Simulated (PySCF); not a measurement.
**BSiNH2: single-point calculation**

System: BSiNH2.
Method: RKS r2SCAN-D4/def2-TZVPP, density fitting (PySCF 2.14.0).

The geometry is a minimum found at another level. The geometry comes from this level: PBE0-D4/def2-TZVP.

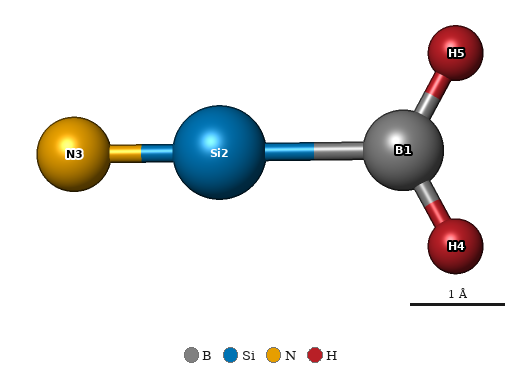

Figure 1. The input geometry (ball-and-stick view, seen on its broad side; atoms are numbered from 1 in the order of the input).

Input
```python
import json, numpy as np
from pyscf import gto, scf, dft, mp, cc
EV, BOHR = 27.211386245988, 0.529177210903
mol = gto.M(atom="""
B -0.495137 0.585859 -0.433327
Si 0.596541 -0.748535 0.543173
N 1.459943 -1.805284 1.315914
H -1.408580 0.197226 -1.086949
H -0.202985 1.733743 -0.335586
""", basis="def2-tzvpp", charge=0, spin=0, max_memory=4335, verbose=0)
def mean_field(mol, dm=None):
    mf = dft.RKS(mol, xc="r2scan").density_fit()
    mf.conv_tol = 1e-9; mf.grids.level = 4
    mf.kernel(dm0=dm)
    if not mf.converged: mf = mf.newton().run(mf.mo_coeff, mf.mo_occ)
    assert mf.converged
    return mf
def d4(mol):
    from pyscf.dispersion.dftd4 import DFTD4Dispersion
    real = gto.M(atom=[(mol.atom_pure_symbol(i), mol.atom_coord(i)) for i in range(5)], unit='B', charge=mol.charge, spin=None, basis='def2-svp', verbose=0)
    r = DFTD4Dispersion(real, xc="r2scan", atm=True).get_dispersion(grad=True); return r["energy"], r["gradient"]
def energy_and_gradient(mol, dm=None):
    mf = mean_field(mol, dm); e, g = d4(mol)
    return mf, (mf.e_tot + e) * EV, (mf.nuc_grad_method().kernel()[:5] + g) * EV / BOHR
out = {}
mf = mean_field(mol); e = d4(mol)[0]
out.update(energy=(mf.e_tot + e) * EV, converged=True, dispersion=e * EV)
out['s2'] = mf.spin_square()[0]; out['nelec'] = mol.nelec
print(f"Total energy {out['energy']:.6f} eV, <S^2> {out['s2']:.4f}")
json.dump(out, open("out.json", "w"), default=float)
```

Run on 2 threads of Arm Neoverse V1, 23 GiB of memory available, shared host.

Command:
```bash
OMP_NUM_THREADS=2 python run.py
```

Output
```
Total energy -10071.233851 eV, <S^2> 0.0000
```

Results in brief

```csv
quantity,value
outcome,converged
total energy,−10071.2339 eV
dispersion energy,−0.0180 eV
wall time,17 s (CPU time 32 s)
peak memory,0.52 GiB
```
